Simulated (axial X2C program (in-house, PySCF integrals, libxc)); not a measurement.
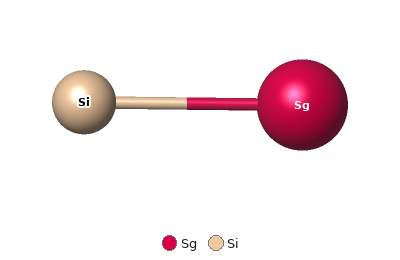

Fig. 1: The molecule at the reference distance of 2.305 Å.

## Run report: SgSi⁻, relativistic diatomic calculation

SgSi⁻, single determinant with Ω = 3/2. Computed at this level: PBE0, two-component X2C with atomic mean-field Coulomb and Gaunt terms, Sg dyall-acv3z, Si dyall-av3z (cores contracted) (axial X2C program (in-house, PySCF integrals, libxc)).

### Output
```
two-component X2C + atomic mean field  PBE0
basis functions 293  fitting functions 1335  grid points 5081
iter        total energy     max residual
   1     -40956.802417204     1.10e-05
   2     -40956.802417231     1.61e-05
   3     -40956.802417241     1.03e-05
   4     -40956.802417250     9.44e-06
   5     -40956.802417260     7.95e-06
   6     -40956.802417265     1.82e-06
   7     -40956.802417266     1.76e-06
converged
one-electron -55911.13909587  Coulomb 15328.78105152  exact exchange -162.73598636  xc functional -501.39421670  nuclear repulsion 340.69370109  atomic mean-field constant -51.00787094
```

### The points of the curve

| R (Å) | E (hartree) | dipole (D; origin at the first atom, positive when the second is positive) | highest filled (eV) | lowest empty (eV) |
| --- | --- | --- | --- | --- |
| 2.167 | −40956.795966 | −7.00 | 0.55 | 1.82 |
| 2.236 | −40956.801099 | −7.29 | 0.49 | 1.80 |
| 2.305 | −40956.802417 | −7.54 | 0.43 | 1.78 |
| 2.386 | −40956.800591 | −7.78 | 0.37 | 1.75 |
| 2.466 | −40956.796388 | −7.98 | 0.31 | 1.72 |

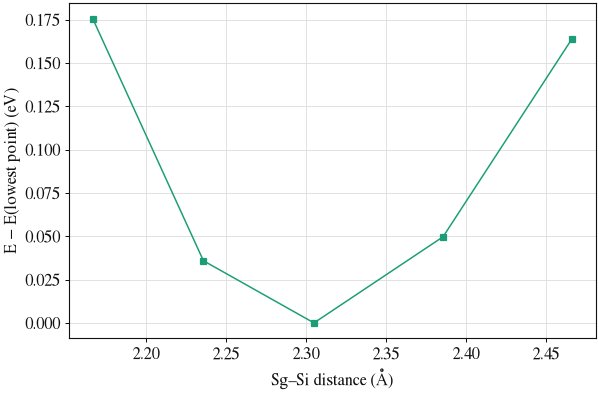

Fig. 2: Energy at 5 bond lengths, for one set of occupations held fixed; the line joins the points. A polynomial of degree 3 through 5 points gives rₑ = 2.300 Å, ωₑ = 410.3 cm⁻¹ and Bₑ = 0.1258 cm⁻¹. The minimum lies 2.82 eV below Sg + Si⁻, each computed as one determinant at the same level.

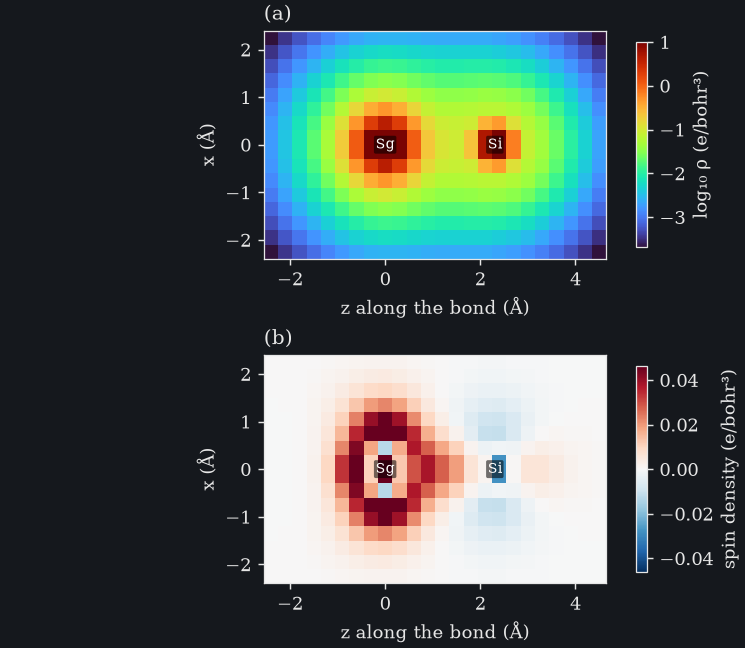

Fig. 3: (a) electron density on a logarithmic scale; (b) spin density, in a plane that holds the axis, at 2.31 Å, on points 0.3 Å apart (one half computed, the other mirrored); the structure near the nuclei is finer than these points.

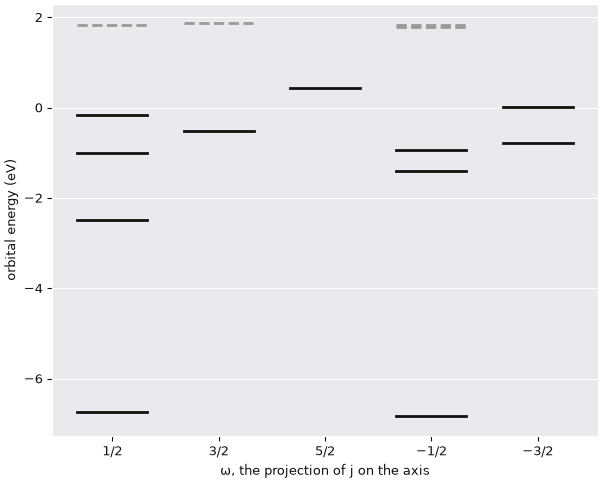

Fig. 4: Orbital energies near the frontier at 2.31 Å, filled (solid) and empty (dashed). The highest filled spinor (5/2; 95 % Sg d, 3 % Si f) lies at 0.43 eV, the lowest empty one (−1/2; 73 % Sg p, 10 % Sg s) at 1.78 eV. A filled level above zero is held only by the finite basis .

### The input
```
{"zs": [106, 14], "q": -1, "bas": ["dyall-acv3z", "dyall-av3z"], "levels": ["PBE0", "HF", "PBE"], "cc": true, "r0": 2.59, "thr": -1.0, "nmax": 90, "npts": 10, "nst": 2, "ntry": 6}
```

The line is the task of a batch: nuclear charges, charge, bases, the levels to run, a first guess of the distance and further settings. This report covers PBE0 with spin-orbit coupling. The log is that of the reference distance 2.305 Å, started from orbitals converged before.

The run was one of a batch that the task file lists, launched with:
```bash
python <driver script> task.json out
```

### Results in brief

```
                 quantity                                      value
                  outcome  converged; a filled level lies above zero
           bond length rₑ                                    2.300 Å
                       ωₑ                                 410.3 cm⁻¹
    energy at the minimum                       −40956.80242 hartree
depth below the fragments                                    2.82 eV
                 hardware                  1 CPU thread, shared host
                wall time                                       15 s
```

### Notes

The highest filled level (PBE0, up to 0.55 eV) lies above zero. That is common for anions, where the functional's self-interaction leaves the outer electrons unbound; only the finite basis holds them, so such levels depend on it. Caveats: 5 of the 10 points asked for were kept.
